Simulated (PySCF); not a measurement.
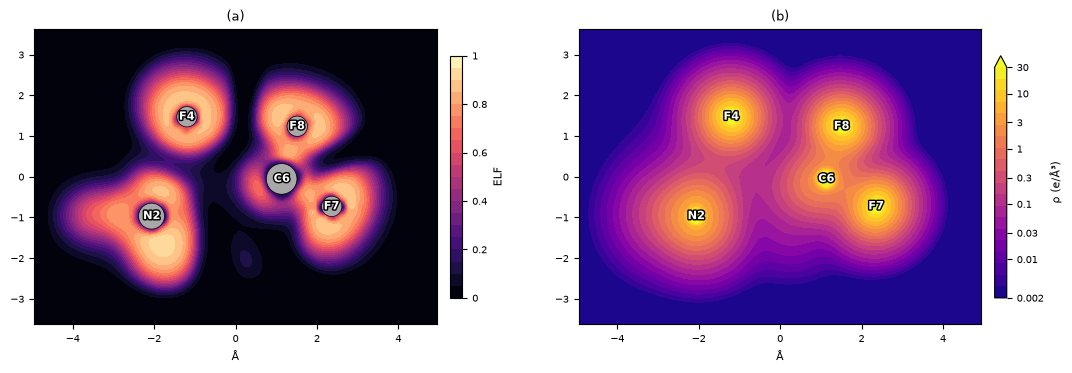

The picture shows: C3H4F4NSi (SMILES C=N[Si-](F)CC(F)(F)F) (charge −1). (a) ELF; (b) total electron density on the plane of atoms F7, C6 and F8. Grey discs cover the atomic cores in the ELF map.

Geometry: GFN2-xTB, coordinate held.

These are results of revPBE/pcSseg-1, SCF density, gas phase, non-relativistic in PySCF 2.14.0, not measurements.

```csv
atom,x (Å),y (Å),z (Å)
C,2.3270,-0.0379,-0.8687
N,1.5842,-0.5407,-0.0030
Si,0.9526,0.1595,1.4787
F,0.5235,1.6787,0.8105
C,-0.8382,-0.6050,1.0406
C,-1.6697,0.1347,0.0720
F,-2.8406,-0.5598,-0.2676
F,-2.1556,1.3083,0.5276
F,-1.1181,0.3863,-1.1216
H,2.7619,-0.6626,-1.6602
H,2.5891,1.0317,-0.9438
H,-0.6710,-1.6038,0.6389
H,-1.4396,-0.7036,1.9494
```

Q: Interpret the plot.

A:
- Atoms in the plane: N, F and C.
- C–F (1.35 Å): ρ at the midpoint is about 2.3 e/Å³, with its minimum of 1.9 e/Å³ about 0.5 Å from C; the ELF peaks at about 0.85 between the atoms: a shared but strongly polarised pair.
- The ELF also peaks beside N2, F7, F8 and F4, away from the bonds: lone-pair regions.

Run time: the revPBE/pcSseg-1 NMR shielding run behind this (13 atoms in its input) took 43 s of wall time on one thread of Intel Xeon Platinum 8488C, with a peak memory of 0.62 GiB. The host was shared with other jobs.
